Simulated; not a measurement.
# Short-range order in 77SiO₂–12Na₂O–12MgO (mol %) glass

A 77SiO₂–12Na₂O–12MgO (mol %) glass at 2.48 g/cm³. The cell comes from a melt at 4000 K, run with the pair potential of Pedone and co-workers (2006) and cooled to 300 K at 200 K/ps. After that the atoms were relaxed with PBE in the fixed cell. g(r) compares the number of pairs at each distance with that of a uniform spread of atoms; distances are smeared by 0.09 Å. Other pairs aren't drawn.

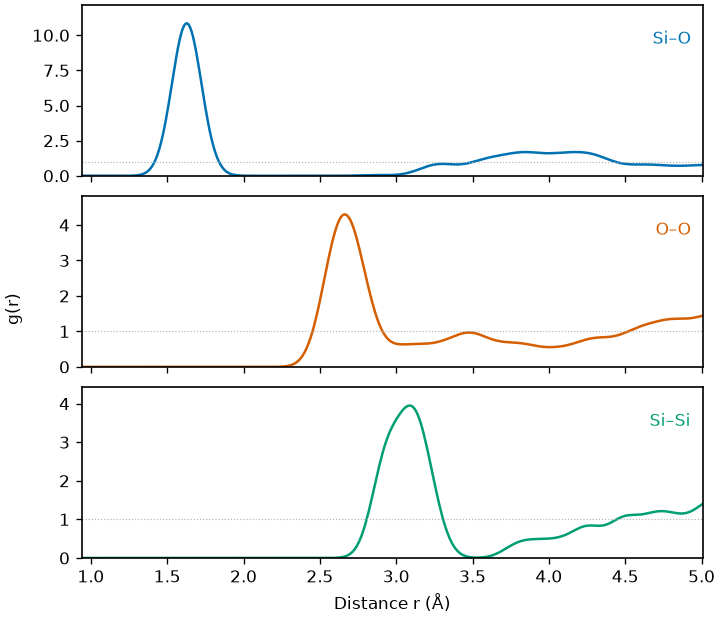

The Si–O bonds average 1.64 Å, with a spread of 0.03 Å, and no Si–O pair lies between 1.74 and 2.87 Å, so neighbours can be counted without a choice of cutoff: every Si atom has four. The first O–O peak is at 2.66 Å, 1.62 times the bond length; in a regular tetrahedron the edge is 1.63 times the distance from the centre to a corner. Beyond 5.0 Å, half the width of the box, the cell's own copies would show.

Unless a measurement is named, the values are calculated.

The run (relaxation of atoms, PBE, Na6Mg3Si20O46, 75 atoms, k-mesh 1×1×1, cutoff 420 eV) took 67 s on 4 threads of Arm Neoverse V1, shared host.
